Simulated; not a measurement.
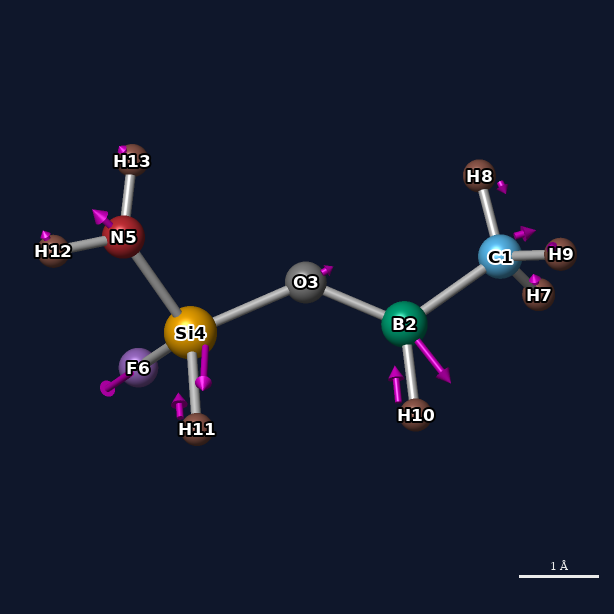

Arrows show the forces on the atoms, 4 Å of arrow for 1 eV/Å; forces under a tenth of the largest aren't drawn. Level of theory: B3LYP-D4/def2-TZVPP.

On which atom is the force largest, and how large is it?

On Si4: 0.24 eV/Å.

List the force components in the frame of the picture (x right, y up, z towards the viewer), in eV/Å.

```json
{"atom": "C1", "Fx": "0.07", "Fy": "0.02", "Fz": "−0.02"}
{"atom": "B2", "Fx": "0.11", "Fy": "−0.14", "Fz": "0.03"}
{"atom": "O3", "Fx": "0.04", "Fy": "0.02", "Fz": "−0.01"}
{"atom": "Si4", "Fx": "−0.01", "Fy": "−0.14", "Fz": "0.20"}
{"atom": "N5", "Fx": "−0.06", "Fy": "0.05", "Fz": "0.04"}
{"atom": "F6", "Fx": "−0.09", "Fy": "−0.06", "Fz": "−0.18"}
{"atom": "H7", "Fx": "−0.01", "Fy": "0.03", "Fz": "0.02"}
{"atom": "H8", "Fx": "0.02", "Fy": "−0.04", "Fz": "0.01"}
{"atom": "H9", "Fx": "−0.02", "Fy": "0.01", "Fz": "−0.03"}
{"atom": "H10", "Fx": "−0.01", "Fy": "0.12", "Fz": "−0.04"}
{"atom": "H11", "Fx": "−0.01", "Fy": "0.08", "Fz": "−0.05"}
{"atom": "H12", "Fx": "−0.01", "Fy": "0.03", "Fz": "0.01"}
{"atom": "H13", "Fx": "−0.02", "Fy": "0.02", "Fz": "0.02"}
```

Timing: the B3LYP-D4/def2-TZVPP single point behind this (13 atoms in its input) took 1.9 s of wall time on one NVIDIA H100 GPU, with 2 threads of AMD EPYC 7R13. Command: `dft run in.yaml --threads 2 --pin off --events-out ev --progress --plain --max-ram 22528MiB --backend cuda --devices 0, --max-vram 18GiB`. The host and GPU were shared, and the program was a development build.
